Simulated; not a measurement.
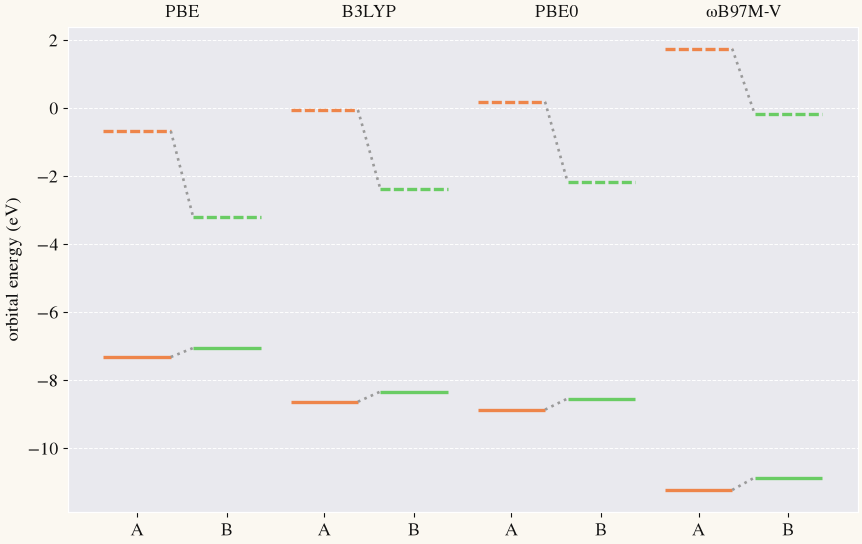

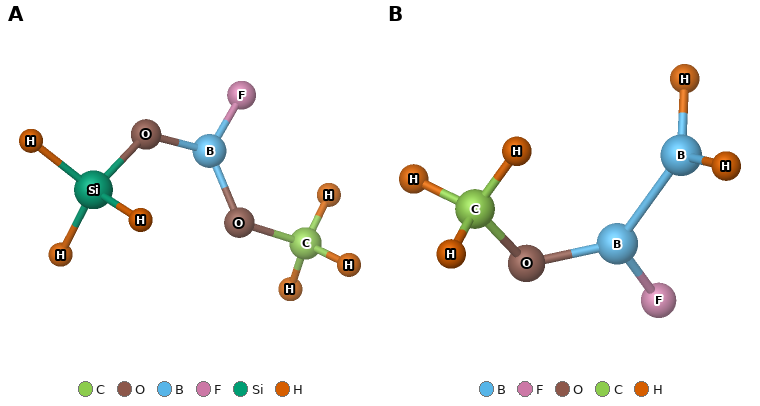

One change: A, CH₆BFO₂Si (SMILES COB(F)O[SiH3]), becomes B, CH₅B₂FO (SMILES BB(F)OC). SiH₃O (bound through O) on B is replaced by BH₂. HOMO (solid) and LUMO (dashed) computed in def2-TZVPP at PBE0-D4/def2-TZVP geometries, both minima by their frequencies, gas phase. Empty levels above zero depend strongly on the basis.

Q: What does the change do to HOMO and LUMO?

A: PBE: the HOMO rises by 0.27 eV, the LUMO falls by 2.54 eV, and the separation goes from 6.64 to 3.84 eV. B3LYP: the HOMO rises by 0.30 eV, the LUMO falls by 2.32 eV, and the separation goes from 8.57 to 5.95 eV. PBE0: the HOMO rises by 0.33 eV, the LUMO falls by 2.35 eV, and the separation goes from 9.05 to 6.37 eV. ωB97M-V: the HOMO rises by 0.37 eV, the LUMO falls by 1.91 eV, and the separation goes from 12.97 to 10.69 eV.

Q: Do the functionals agree on the effect?

A: They agree on the direction for both levels; the HOMO shift lies between 0.27 and 0.37 eV and the LUMO shift between −2.54 and −1.91 eV, while the separations themselves differ by up to 6.9 eV between functionals.

Known limits of this run: one conformer of each flexible molecule.
